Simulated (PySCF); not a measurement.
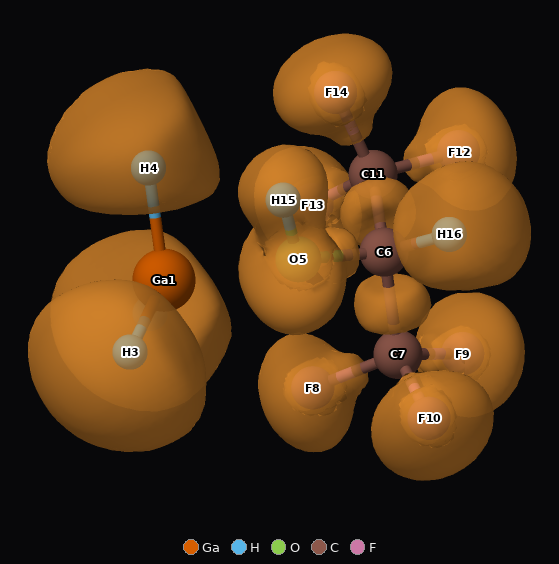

Figure. GaH$_{3}$···C$_{3}$H$_{2}$F$_{6}$O (SMILES [GaH3].OC(C(F)(F)F)C(F)(F)F). Isosurface of the electron localisation function at 0.75 (orange), seen across its widest extent. Core shells and regions of very low density are left out.

Geometry: GFN2-xTB.

Theory: PBE0-D3(BJ)/def2-SVP, SCF density, gas phase (PySCF).

```tsv
atom	x (Å)	y (Å)	z (Å)
Ga	-0.9162	-0.0408	-0.0552
H	0.2791	-0.5773	0.7681
H	-1.0353	-0.5138	-1.5271
H	-1.3508	1.4385	0.2370
O	-3.3118	-0.3865	-0.1636
C	-3.7065	-0.9496	1.0396
C	-3.0742	-2.3534	1.0454
F	-1.8041	-2.2971	0.6256
F	-3.0766	-2.9007	2.2561
F	-3.7306	-3.1683	0.2302
C	-3.1665	-0.1265	2.2272
F	-3.7286	-0.4759	3.3779
F	-1.8421	-0.2562	2.3528
F	-3.4259	1.1649	2.0204
H	-3.6967	0.4914	-0.3217
H	-4.8002	-1.0510	1.1411
```

> Where are the electrons localised?

The surface consists of two regions between bonded C–C atoms (shared pairs), four regions around hydrogen nuclei, six regions on F in which the atom's valence shell and bonds are merged and one joined region spread over several atoms (H, O), in which their bonds and any lone pairs are merged.

Values along some short contacts:
Ga1···O5 (2.42 Å): the ELF peaks at about 0.90 in the valence shell of O, 0.6 Å from its nucleus, and is about 0.10 at the midpoint. C–F (1.33 Å): the ELF peaks at about 0.85 between the atoms; a shared but strongly polarised pair.

The PySCF run behind this (16 atoms in its input) took 2.1 min on one thread of Arm Neoverse N1, with a peak memory of 0.69 GiB. The host was shared with other jobs, which can slow a run.
